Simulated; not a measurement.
# Geometry relaxation, with input and output: C2H8AlF (part 1 of 3)

C2H8AlF, computed with RKS PBE/6-31G*.

It belongs to a series of runs on one base structure; here: end point A relaxed. Figures and captions count atoms from 1; the log counts them from 0 in places.

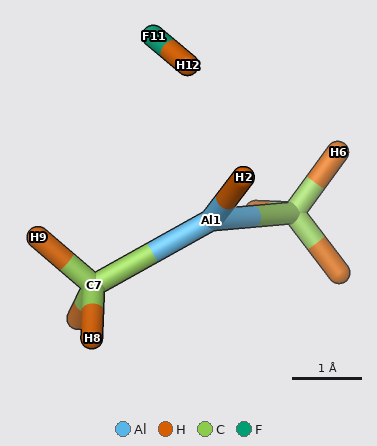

**Figure 1.** The input geometry (stick view, seen at a tilt; atoms are numbered from 1 in the order of the input). Sticks mark near contacts. Bond lengths as drawn: Al–C 1.97 Å, Al–H 1.58 Å, C–H 1.10 to 1.11 Å and F–H 0.94 Å.

Input
```yaml
crystal:
  periodic: [false, false, false]
  atoms:
    - { symbol: Al, position_ang: [0.033212, -0.094365, -0.106721] }
    - { symbol: H, position_ang: [0.030364, -0.210978, 1.472484] }
    - { symbol: C, position_ang: [1.771128, -0.109146, -1.033586] }
    - { symbol: H, position_ang: [2.076596, -1.14084, -1.29449] }
    - { symbol: H, position_ang: [1.735955, 0.458243, -1.980883] }
    - { symbol: H, position_ang: [2.580747, 0.314297, -0.412938] }
    - { symbol: C, position_ang: [-1.720949, -0.090177, -0.997831] }
    - { symbol: H, position_ang: [-2.338909, -0.956708, -0.697029] }
    - { symbol: H, position_ang: [-2.289788, 0.812442, -0.705887] }
    - { symbol: H, position_ang: [-1.648777, -0.093642, -2.099116] }
    - { symbol: F, position_ang: [-0.04192, 2.399184, 1.325679] }
    - { symbol: H, position_ang: [-0.050659, 1.60979, 1.840816] }
basis:
  gaussian: { orbitals: "6-31G*" }
hamiltonian:
  xc: pbe
relax:
  f_tol: 0.03
  max_steps: 50
output:
  orbitals: {}
```

Machine: 1 thread of Arm Neoverse V2, 24 GiB of memory available, shared host.

Launched with:
```bash
dft run input.yaml --threads 1 --pin off --max-ram 2048MiB --backend cpu --events-out ev --progress --plain --runs-dir out
```

Log
```
The last accepted step is kept in [file] (removed where the run ends without a failure and the disk answers)
Engine: dft, aarch64-unknown-linux-gnu
Functional definition: PBE
  parameter kappa = 0.804
  parameter beta = 0.06672455060314922
  exchange = pbe_x(kappa = kappa, mu = beta*pi^2/3)
  correlation = pbe_c(beta = beta)
1030 factors; their error is unknown
mean field evaluation 1: about -11494.3336 eV, gradient 7.7e1 eV
mean field evaluation 2: about -11475.4298 eV, gradient 1.1e2 eV
mean field evaluation 4: about -11507.7985 eV, gradient 5.9e0 eV
mean field evaluation 8: about -11507.8664 eV, gradient 3.0e-2 eV
mean field evaluation 16: about -11507.8184 eV, gradient 2.4e-5 eV
mean field -11507.81838212 eV, -422.9045252633 hartree, gradient 2.4e-5 eV, S^2 0.000000; 0 other end points of the search recorded, 0 dependent functions left out
the calculation of the forces begins
reference -11507.81842370 eV, -422.9045267913 hartree; 21, 21 occupied and 59, 59 virtual orbitals, 1030 factors
relax step   1: F+E_penalty+E_count = -11507.81838212 eV  Δ(F+E_penalty+E_count) = +0.000e0 eV  max|allowed force component| = 6.853e-1 eV/Å  Δτ_max = 0.0000 Å  (25 SCF iters, accepted)
these checks for a lower state are left out or cut short: starts, cluster_reference, orbital_swaps, neighbouring_geometries, increment
1030 factors; their error is unknown
mean field -11507.94908695 eV, -422.9093285774 hartree, gradient 7.5e-6 eV, S^2 0.000000; 0 other end points of the search recorded, 0 dependent functions left out
[... from here on the field's lines of each further geometry are left out, up to the last ...]
relax step   2: F+E_penalty+E_count = -11507.94908695 eV  Δ(F+E_penalty+E_count) = -1.307e-1 eV  max|allowed force component| = 4.272e-1 eV/Å  Δτ_max = 0.1978 Å  (26 SCF iters, accepted)
relax step   3: F+E_penalty+E_count = -11508.08765596 eV  Δ(F+E_penalty+E_count) = -1.386e-1 eV  max|allowed force component| = 7.827e-1 eV/Å  Δτ_max = 0.1981 Å  (26 SCF iters, accepted)
relax step   4: F+E_penalty+E_count = -11508.19568839 eV  Δ(F+E_penalty+E_count) = -1.080e-1 eV  max|allowed force component| = 6.114e-1 eV/Å  Δτ_max = 0.1959 Å  (26 SCF iters, accepted)
relax step   5: F+E_penalty+E_count = -11508.22171486 eV  Δ(F+E_penalty+E_count) = -2.603e-2 eV  max|allowed force component| = 3.708e-1 eV/Å  Δτ_max = 0.1086 Å  (26 SCF iters, accepted)
relax step   6: F+E_penalty+E_count = -11508.27693614 eV  Δ(F+E_penalty+E_count) = -5.522e-2 eV  max|allowed force component| = 5.041e-1 eV/Å  Δτ_max = 0.1948 Å  (26 SCF iters, accepted)
relax step   7: F+E_penalty+E_count = -11508.40067042 eV  Δ(F+E_penalty+E_count) = -1.237e-1 eV  max|allowed force component| = 1.377e0 eV/Å  Δτ_max = 0.1944 Å  (32 SCF iters, accepted)
relax step   8: F+E_penalty+E_count = -11508.69964082 eV  Δ(F+E_penalty+E_count) = -2.990e-1 eV  max|allowed force component| = 3.481e0 eV/Å  Δτ_max = 0.1995 Å  (31 SCF iters, accepted)
relax step   9: F+E_penalty+E_count = -11509.34543977 eV  Δ(F+E_penalty+E_count) = -6.458e-1 eV  max|allowed force component| = 1.738e0 eV/Å  Δτ_max = 0.1983 Å  (31 SCF iters, accepted)
relax step  10: F+E_penalty+E_count = -11509.56267663 eV  Δ(F+E_penalty+E_count) = -2.172e-1 eV  max|allowed force component| = 6.302e-1 eV/Å  Δτ_max = 0.1995 Å  (27 SCF iters, accepted)
relax step  11: F+E_penalty+E_count = -11509.61353570 eV  Δ(F+E_penalty+E_count) = -5.086e-2 eV  max|allowed force component| = 5.252e-1 eV/Å  Δτ_max = 0.1979 Å  (26 SCF iters, accepted)
relax step  12: F+E_penalty+E_count = -11509.64526084 eV  Δ(F+E_penalty+E_count) = -3.173e-2 eV  max|allowed force component| = 3.296e-1 eV/Å  Δτ_max = 0.1030 Å  (26 SCF iters, accepted)
relax step  13: F+E_penalty+E_count = -11509.65291508 eV  Δ(F+E_penalty+E_count) = -7.654e-3 eV  max|allowed force component| = 3.469e-1 eV/Å  Δτ_max = 0.0735 Å  (27 SCF iters, accepted)
relax step  14: F+E_penalty+E_count = -11509.66462297 eV  Δ(F+E_penalty+E_count) = -1.171e-2 eV  max|allowed force component| = 2.102e-1 eV/Å  Δτ_max = 0.1584 Å  (27 SCF iters, accepted)
relax step  15: F+E_penalty+E_count = -11509.66774551 eV  Δ(F+E_penalty+E_count) = -3.123e-3 eV  max|allowed force component| = 8.361e-2 eV/Å  Δτ_max = 0.0668 Å  (27 SCF iters, accepted)
relax step  16: F+E_penalty+E_count = -11509.67139945 eV  Δ(F+E_penalty+E_count) = -3.654e-3 eV  max|allowed force component| = 7.143e-2 eV/Å  Δτ_max = 0.1133 Å  (27 SCF iters, accepted)
relax step  17: F+E_penalty+E_count = -11509.67240093 eV  Δ(F+E_penalty+E_count) = -1.001e-3 eV  max|allowed force component| = 3.312e-2 eV/Å  Δτ_max = 0.0518 Å  (27 SCF iters, accepted)
relax step  18: F+E_penalty+E_count = -11509.67288215 eV  Δ(F+E_penalty+E_count) = -4.812e-4 eV  max|allowed force component| = 1.339e-1 eV/Å  Δτ_max = 0.0754 Å  (26 SCF iters, accepted)
relax step  19: F+E_penalty+E_count = -11509.67331717 eV  Δ(F+E_penalty+E_count) = -4.350e-4 eV  max|allowed force component| = 9.525e-2 eV/Å  Δτ_max = 0.0381 Å  (27 SCF iters, accepted)
relax step  20: F+E_penalty+E_count = -11509.67372503 eV  Δ(F+E_penalty+E_count) = -4.079e-4 eV  max|allowed force component| = 1.020e-2 eV/Å  Δτ_max = 0.0264 Å  (27 SCF iters, accepted)
relax step  21: F+E_penalty+E_count = -11509.67420424 eV  Δ(F+E_penalty+E_count) = -4.792e-4 eV  max|allowed force component| = 4.678e-2 eV/Å  Δτ_max = 0.0697 Å  (26 SCF iters, accepted)
relax step  22: F+E_penalty+E_count = -11509.67066583 eV  Δ(F+E_penalty+E_count) = +3.538e-3 eV  max|allowed force component| = 5.388e-1 eV/Å  Δτ_max = 0.1962 Å  (27 SCF iters, rejected (line search))
relax step  23: F+E_penalty+E_count = -11509.67391823 eV  Δ(F+E_penalty+E_count) = +2.860e-4 eV  max|allowed force component| = 4.404e-2 eV/Å  Δτ_max = 0.0044 Å  (21 SCF iters, rejected (line search))
relax step  24: F+E_penalty+E_count = -11509.67426605 eV  Δ(F+E_penalty+E_count) = -6.181e-5 eV  max|allowed force component| = 1.814e-2 eV/Å  Δτ_max = 0.0021 Å  (21 SCF iters, accepted)
relax step  25: F+E_penalty+E_count = -11509.67493808 eV  Δ(F+E_penalty+E_count) = -6.720e-4 eV  max|allowed force component| = 1.989e-2 eV/Å  Δτ_max = 0.0997 Å  (26 SCF iters, accepted)
relax step  26: F+E_penalty+E_count = -11509.67443187 eV  Δ(F+E_penalty+E_count) = +5.062e-4 eV  max|allowed force component| = 3.192e-1 eV/Å  Δτ_max = 0.1438 Å  (27 SCF iters, rejected (line search))
relax step  27: F+E_penalty+E_count = -11509.67555893 eV  Δ(F+E_penalty+E_count) = -6.208e-4 eV  max|allowed force component| = 9.973e-2 eV/Å  Δτ_max = 0.0685 Å  (27 SCF iters, accepted)
relax step  28: F+E_penalty+E_count = -11509.67622140 eV  Δ(F+E_penalty+E_count) = -6.625e-4 eV  max|allowed force component| = 8.720e-2 eV/Å  Δτ_max = 0.0732 Å  (26 SCF iters, accepted)
relax step  29: F+E_penalty+E_count = -11509.67710372 eV  Δ(F+E_penalty+E_count) = -8.823e-4 eV  max|allowed force component| = 1.246e-1 eV/Å  Δτ_max = 0.1099 Å  (26 SCF iters, accepted)
relax step  30: F+E_penalty+E_count = -11509.67689495 eV  Δ(F+E_penalty+E_count) = +2.088e-4 eV  max|allowed force component| = 2.772e-1 eV/Å  Δτ_max = 0.1381 Å  (27 SCF iters, rejected (line search))
relax step  31: F+E_penalty+E_count = -11509.67813344 eV  Δ(F+E_penalty+E_count) = -1.030e-3 eV  max|allowed force component| = 8.390e-2 eV/Å  Δτ_max = 0.0677 Å  (27 SCF iters, accepted)
relax step  32: F+E_penalty+E_count = -11509.67895834 eV  Δ(F+E_penalty+E_count) = -8.249e-4 eV  max|allowed force component| = 6.633e-2 eV/Å  Δτ_max = 0.0811 Å  (27 SCF iters, accepted)
relax step  33: F+E_penalty+E_count = -11509.67920833 eV  Δ(F+E_penalty+E_count) = -2.500e-4 eV  max|allowed force component| = 2.072e-1 eV/Å  Δτ_max = 0.1224 Å  (26 SCF iters, accepted)
relax step  34: F+E_penalty+E_count = -11509.68055677 eV  Δ(F+E_penalty+E_count) = -1.348e-3 eV  max|allowed force component| = 1.199e-1 eV/Å  Δτ_max = 0.0292 Å  (26 SCF iters, accepted)
relax step  35: F+E_penalty+E_count = -11509.68131228 eV  Δ(F+E_penalty+E_count) = -7.555e-4 eV  max|allowed force component| = 5.582e-2 eV/Å  Δτ_max = 0.0558 Å  (27 SCF iters, accepted)
relax step  36: F+E_penalty+E_count = -11509.68256319 eV  Δ(F+E_penalty+E_count) = -1.251e-3 eV  max|allowed force component| = 4.846e-2 eV/Å  Δτ_max = 0.1544 Å  (26 SCF iters, accepted)
relax step  37: F+E_penalty+E_count = -11509.68291936 eV  Δ(F+E_penalty+E_count) = -3.562e-4 eV  max|allowed force component| = 1.299e-1 eV/Å  Δτ_max = 0.1564 Å  (26 SCF iters, accepted)
the calculation of the forces begins
reference -11509.68349839 eV, -422.9730670223 hartree; 21, 21 occupied and 59, 59 virtual orbitals, 1030 factors
relax step  38: F+E_penalty+E_count = -11509.68345338 eV  Δ(F+E_penalty+E_count) = -5.340e-4 eV  max|allowed force component| = 1.942e-2 eV/Å  Δτ_max = 0.0299 Å  (28 SCF iters, accepted)
1030 factors; their error is unknown
mean field evaluation 288: about -11509.6834 eV, gradient 2.0e-1 eV
```

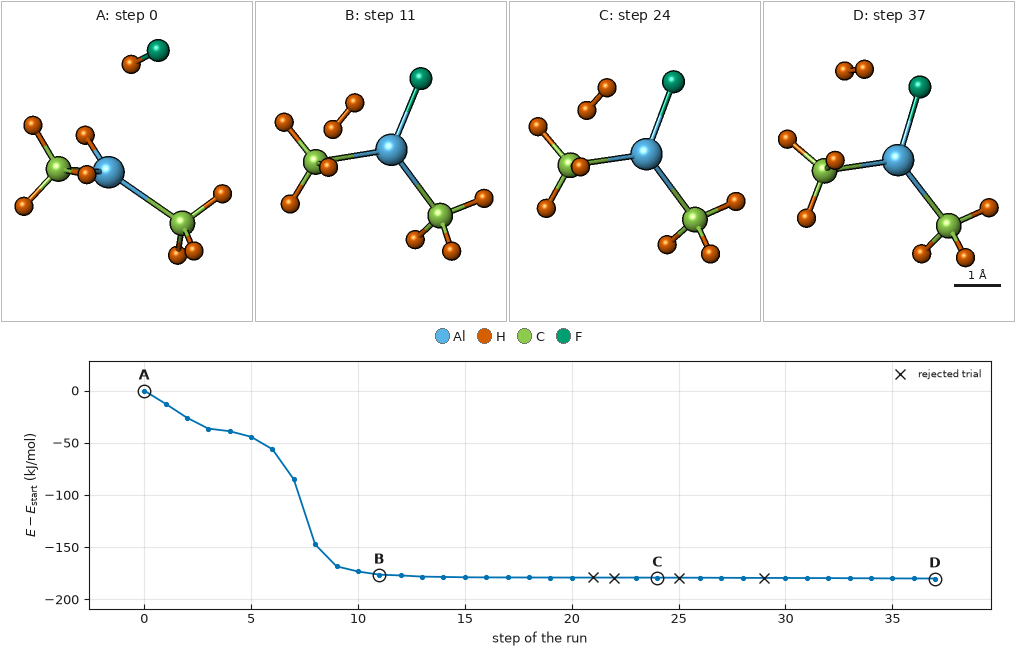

**Figure 2.** Frames of the relaxation (ball-and-stick view, seen at an oblique angle) above the curves, on which the letters mark them (the first geometry is step 0 here and step 1 in the log).

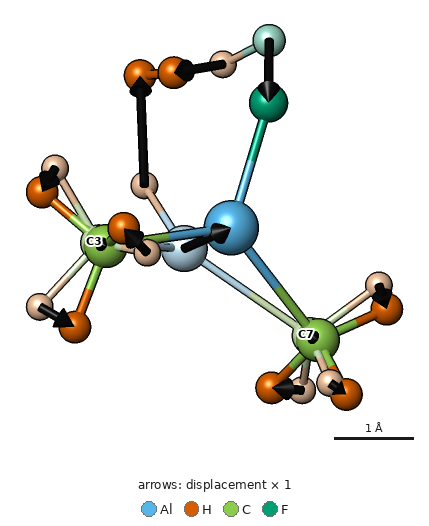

**Figure 3.** Start (faint) and end (solid) with the displacements as black arrows, at true length (ball-and-stick view, seen at an oblique angle). The two geometries are laid on each other by the best rigid fit. The largest move after the best rigid fit is that of H2, 1.74 Å. Largest moves by element: H 1.74 Å, F 1.03 Å, Al 0.93 Å, C 0.17 Å. Among the contacts that change: Al1–H2 1.584 → 3.727 Å, F11–H12 0.943 → 2.407 Å, Al1–F11 2.877 → 1.686 Å, H2–H12 1.859 → 0.753 Å. New bonds form: Al1–F11 (2.88 → 1.69 Å), H2–H12 (1.86 → 0.75 Å). Bonds break: Al1–H2 (1.58 → 3.73 Å), F11–H12 (0.94 → 2.41 Å). Among the angles that change: Al1–C7–H9 109.9° → 112.4°, Al1–C7–H10 113.2° → 111.2°. After 37 geometry steps the energy has fallen by 180.0 kJ/mol. The largest force component goes from 0.69 to 0.019 eV/Å. The line search rejected the trial steps at points 21, 22, 25, 29 (counted from 0) and went back. (Atoms are counted from 1 in the order of the input.)

```
mean field -11509.68345338 eV, -422.9730653680 hartree, gradient 1.6e-5 eV, S^2 0.000000; 1 other end points of the search recorded, 0 dependent functions left out
the calculation of the forces begins
reference -11509.68349839 eV, -422.9730670223 hartree; 21, 21 occupied and 59, 59 virtual orbitals, 1030 factors
Total energy: -11509.68349839 eV, -422.9730670223 hartree
Atom 0 at     0.014225     0.682768    -0.603797 Å, force     0.000683     0.003231    -0.001532 eV/Å
Atom 1 at     0.007587     0.206512     3.092996 Å, force     0.000718     0.018523    -0.018623 eV/Å
Atom 2 at     1.759318     0.007618    -1.205469 Å, force    -0.010277    -0.003833    -0.003177 eV/Å
Atom 3 at     1.678374    -0.967268    -1.717473 Å, force     0.004452     0.014771     0.007445 eV/Å
Atom 4 at     2.226745     0.715961    -1.914890 Å, force     0.000037    -0.007725     0.014567 eV/Å
Atom 5 at     2.461095    -0.105000    -0.359935 Å, force    -0.003847     0.001298    -0.014239 eV/Å
Atom 6 at    -1.751237     0.024834    -1.164106 Å, force     0.007713     0.000438     0.002510 eV/Å
Atom 7 at    -1.891666    -1.029931    -0.863669 Å, force    -0.001604     0.002624    -0.001017 eV/Å
Atom 8 at    -2.576188     0.611648    -0.726758 Å, force     0.001018    -0.000628    -0.001168 eV/Å
Atom 9 at    -1.858184     0.055723    -2.263937 Å, force     0.000702    -0.000459     0.003641 eV/Å
Atom 10 at     0.047098     1.967835     0.487722 Å, force     0.000512    -0.011393    -0.007831 eV/Å
Atom 11 at     0.019833     0.727401     2.549814 Å, force    -0.000106    -0.016847     0.019424 eV/Å
Dipole moment:    -0.005094    -0.278936    -0.282225 e Å
```

Trajectory as extended XYZ (Å, eV, eV/Å), 38 frames, from step=1 to step=38
```
12
Properties=species:S:1:pos:R:3:forces:R:3 step=1 energy=-11507.81838
Al    0.0332   -0.0944   -0.1067    0.0072   0.4118  -0.4665
H     0.0304   -0.2110    1.4725   -0.0028  -0.0446   0.6853
C     1.7711   -0.1091   -1.0336    0.0350   0.0138  -0.0054
H     2.0766   -1.1408   -1.2945   -0.0149  -0.0002   0.0079
H     1.7360    0.4582   -1.9809    0.0049  -0.0071   0.0133
H     2.5807    0.3143   -0.4129   -0.0176  -0.0078  -0.0074
C    -1.7209   -0.0902   -0.9978   -0.0337  -0.0078  -0.0348
H    -2.3389   -0.9567   -0.6970    0.0204   0.0049   0.0072
H    -2.2898    0.8124   -0.7059   -0.0138  -0.0025  -0.0091
H    -1.6488   -0.0936   -2.0991   -0.0102  -0.0007   0.0110
F    -0.0419    2.3992    1.3257    0.0114   0.2170  -0.5459
H    -0.0507    1.6098    1.8408    0.0140  -0.5768   0.3443
12
Properties=species:S:1:pos:R:3:forces:R:3 step=2 energy=-11507.94909
Al    0.0317   -0.0181   -0.0896   -0.0109   0.4272   0.0252
H     0.0285   -0.1768    1.5254    0.0038  -0.1549   0.2850
C     1.7673   -0.0883   -1.0239    0.0328   0.0037   0.0206
H     2.0516   -1.1296   -1.2741   -0.0532   0.0213   0.0351
H     1.7416    0.4664   -1.9787    0.0084   0.0144   0.0096
H     2.5872    0.3244   -0.4108    0.0116   0.0084  -0.0122
C    -1.7197   -0.0704   -0.9921   -0.0498   0.0148   0.0177
H    -2.3190   -0.9475   -0.6827    0.0415   0.0140   0.0162
H    -2.3103    0.8224   -0.7139   -0.0302  -0.0062  -0.0221
H    -1.6457   -0.0884   -2.0931    0.0141   0.0085   0.0111
F    -0.0394    2.2540    1.1913    0.0152  -0.3699  -0.0776
H    -0.0369    1.5501    1.8526    0.0167   0.0187  -0.3087
12
Properties=species:S:1:pos:R:3:forces:R:3 step=3 energy=-11508.08766
Al    0.0296    0.0735   -0.0542   -0.0179   0.2495   0.1387
H     0.0284   -0.2302    1.5776    0.0011   0.0429   0.0469
C     1.7603   -0.0578   -1.0012    0.0156   0.0042   0.0548
H     2.0150   -1.1106   -1.2410   -0.0885   0.0614   0.0686
H     1.7431    0.4831   -1.9641    0.0114   0.0321   0.0150
H     2.5969    0.3395   -0.4008    0.0364   0.0152  -0.0215
C    -1.7162   -0.0417   -0.9731   -0.0596   0.0466   0.0853
H    -2.2923   -0.9334   -0.6587    0.0649   0.0385   0.0230
H    -2.3364    0.8370   -0.7131   -0.0432  -0.0264  -0.0425
H    -1.6337   -0.0746   -2.0735    0.0354   0.0249   0.0202
F    -0.0323    2.1343    1.0336    0.0353  -0.7827   0.3536
H    -0.0254    1.4791    1.7790    0.0090   0.2939  -0.7420
12
Properties=species:S:1:pos:R:3:forces:R:3 step=4 energy=-11508.19569
Al    0.0263    0.1611   -0.0238    0.0080  -0.1191  -0.3048
H     0.0274   -0.1843    1.6178   -0.0114  -0.0157   0.1066
C     1.7542   -0.0238   -0.9750   -0.0159  -0.0875   0.0894
H     1.9707   -1.0896   -1.1985   -0.0605   0.0980   0.0542
H     1.7458    0.4987   -1.9488   -0.0061   0.0317   0.0240
H     2.6129    0.3562   -0.3940    0.0104   0.0120  -0.0122
C    -1.7156   -0.0112   -0.9505   -0.0372   0.0000   0.1149
H    -2.2638   -0.9189   -0.6302    0.0471   0.0540   0.0042
H    -2.3721    0.8496   -0.7179   -0.0075  -0.0472  -0.0275
H    -1.6174   -0.0622   -2.0496    0.0332   0.0208   0.0306
F    -0.0136    1.9800    0.9143    0.0123   0.6114  -0.4330
H    -0.0179    1.3425    1.6667    0.0275  -0.5584   0.3534
```

Run time: the PBE/6-31G* relaxation behind this (12 atoms in its input) took 1.7 min of wall time on one thread of Arm Neoverse V2. The machine was shared, and the program was a development build.
